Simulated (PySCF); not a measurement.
**NMR shielding calculation, with input and output: C6H13F**

C6H13F, computed with GIAO PBE0/cc-pVDZ NMR shielding, non-relativistic, gas phase (PySCF 2.14.0).

The geometry comes from this level: GFN2-xTB. Figures and captions count atoms from 1; the log counts them from 0 in places.

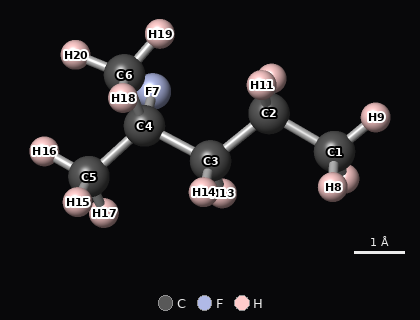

*The input geometry (ball-and-stick view, seen at a tilt; atoms are numbered from 1 in the order of the input).*

Bond lengths as drawn: C–C 1.52 to 1.53 Å, C–F 1.40 Å and C–H 1.09 Å.

Results in brief:

```tsv
quantity	value
outcome	converged
total energy	−335.947592 hartree
HOMO	−8.52 eV
LUMO	1.78 eV
dipole moment	1.60 D
isotropic shielding, C	104.6 to 181.9 ppm
isotropic shielding, F	369.6 ppm
isotropic shielding, H	30.0 to 30.9 ppm
hardware	1 CPU thread, shared host
wall time	20 s
peak memory	0.77 GiB
```

Remarks:

Settings chosen away from the usual ones: PBE0/cc-pVDZ.

Input file:
```
{"job": {"kind": "nmr", "xc": "PBE0", "basis": "cc-pVDZ", "pop": true}, "charge": 0, "multiplicity": 1}
C      2.790457     0.328706    -0.132203
C      1.366071     0.199364    -0.657561
C      0.384134    -0.091733     0.476854
C     -1.035024    -0.430520     0.006941
C     -1.945792    -0.725872     1.196141
C     -1.644443     0.636767    -0.895697
F     -0.953078    -1.607931    -0.746144
H      2.854221     1.126050     0.605721
H      3.476364     0.557551    -0.944333
H      3.112408    -0.598462     0.336728
H      1.087740     1.126889    -1.160702
H      1.318667    -0.611786    -1.386573
H      0.755756    -0.945607     1.048672
H      0.329508     0.765485     1.150252
H     -2.109052     0.179673     1.773271
H     -2.904294    -1.098210     0.842139
H     -1.498531    -1.481471     1.837476
H     -1.623044     1.601805    -0.397585
H     -1.091830     0.700829    -1.828814
H     -2.675387     0.379153    -1.127619
```

The first line tells a small driver script what to run in PySCF; the rest is the geometry in Å.

Launch command:
```bash
OMP_NUM_THREADS=1 python <driver script> task.json out
```

What the program printed:
```
coarse grid: 15664 points
cycle   1  E = -335.8524328939  dE =  5.396e-01  |g| = 6.165e-01  |ddm| = 7.614e+00
cycle   2  E = -335.8213420220  dE =  3.109e-02  |g| = 7.731e-01  |ddm| = 2.147e+00
cycle   3  E = -335.9341360810  dE = -1.128e-01  |g| = 8.540e-02  |ddm| = 1.099e+00
cycle   4  E = -335.9355159921  dE = -1.380e-03  |g| = 2.655e-02  |ddm| = 1.575e-01
cycle   5  E = -335.9356724068  dE = -1.564e-04  |g| = 3.427e-03  |ddm| = 4.396e-02
cycle   6  E = -335.9356746233  dE = -2.216e-06  |g| = 1.418e-03  |ddm| = 6.445e-03
final grid: 148688 points
cycle   7  E = -335.9475611769  dE = -4.855e-05  |g| = 1.113e-02  |ddm| = 7.655e-02
cycle   8  E = -335.9475471131  dE =  1.406e-05  |g| = 1.393e-02  |ddm| = 4.099e-02
cycle   9  E = -335.9475920830  dE = -4.497e-05  |g| = 1.445e-03  |ddm| = 2.169e-02
cycle  10  E = -335.9475924492  dE = -3.662e-07  |g| = 2.334e-04  |ddm| = 2.189e-03
cycle  11  E = -335.9475924589  dE = -9.686e-09  |g| = 5.259e-05  |ddm| = 3.598e-04
cycle  12  E = -335.9475924595  dE = -6.078e-10  |g| = 2.163e-05  |ddm| = 1.164e-04
```

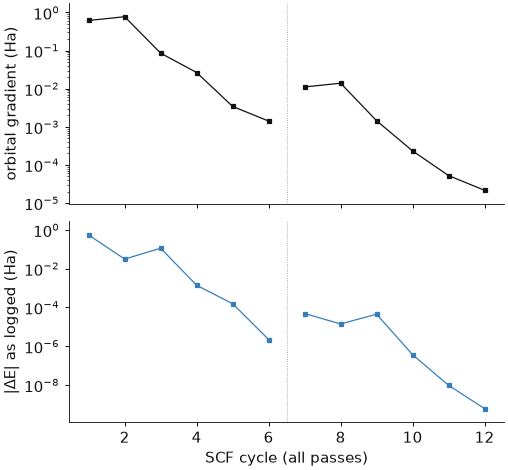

*Convergence of the self-consistent field: orbital gradient and size of the energy change against the SCF cycle. The dotted line marks the change from a coarse to the final integration grid.*

The first 6 cycles use a coarse grid, the final grid takes over at cycle 7, and the field converges after 12 cycles in all.

```
converged SCF energy = -335.9475924595

GIAO shielding tensors (ppm)
atom      isotropic    diamagn.    paramagn.     s11        s22        s33       span
  0 C      181.858     244.236     -62.378    170.899    176.161    198.514     27.615
  1 C      177.389     246.857     -69.468    168.014    179.840    184.313     16.299
  2 C      151.017     249.682     -98.665    132.118    142.239    178.693     46.574
  3 C      104.604     243.327    -138.723     77.708     79.973    156.130     78.422
  4 C      167.783     247.922     -80.139    150.186    155.476    197.687     47.501
  5 C      172.806     248.990     -76.184    157.656    165.150    195.611     37.956
  6 F      369.573     474.285    -104.711    348.334    360.779    399.607     51.273
  7 H       30.946      29.956       0.990     26.877     29.185     36.774      9.897
  8 H       30.514      27.512       3.002     25.924     27.901     37.717     11.794
  9 H       30.915      29.748       1.167     26.780     29.145     36.820     10.040
 10 H       30.356      33.458      -3.102     24.589     31.571     34.910     10.321
 11 H       30.019      32.779      -2.760     24.658     31.262     34.138      9.480
 12 H       30.135      34.504      -4.369     25.637     31.724     33.045      7.408
 13 H       30.393      35.114      -4.721     26.549     31.080     33.550      7.002
 14 H       30.700      31.072      -0.373     27.573     28.484     36.041      8.468
 15 H       30.343      29.104       1.239     26.753     28.393     35.882      9.130
 16 H       30.385      30.914      -0.529     26.513     29.060     35.583      9.070
 17 H       30.942      32.347      -1.405     27.602     28.596     36.627      9.025
 18 H       30.164      32.487      -2.323     25.604     30.265     34.622      9.018
 19 H       30.442      29.884       0.557     26.687     28.910     35.727      9.040
```

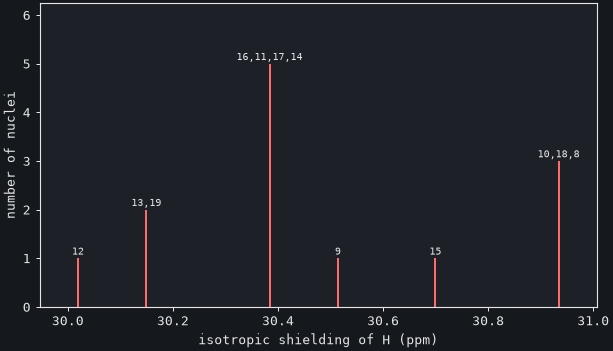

*Isotropic shieldings of the hydrogen nuclei in this fixed geometry, labelled by atom number; shielding grows to the right, so chemical shift grows to the left.*

The least shielded is H12 (30.0 ppm), the most shielded H8 (30.9 ppm).

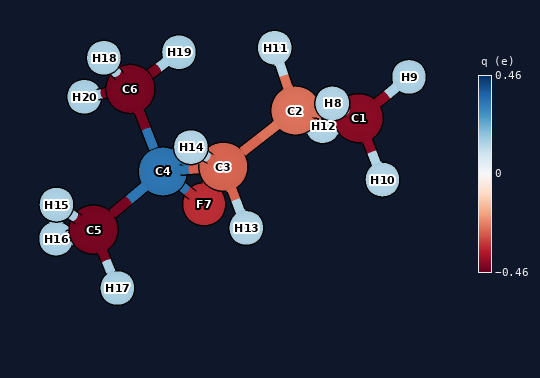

*IAO charges, as the colour of each atom (ball-and-stick view, seen at a tilt; atoms are numbered from 1 in the order of the input).*

By element: C −0.44 to +0.33, F −0.34 and H +0.13 to +0.15 e.

Hardware: one thread of Arm Neoverse V1. The machine was shared with other jobs.
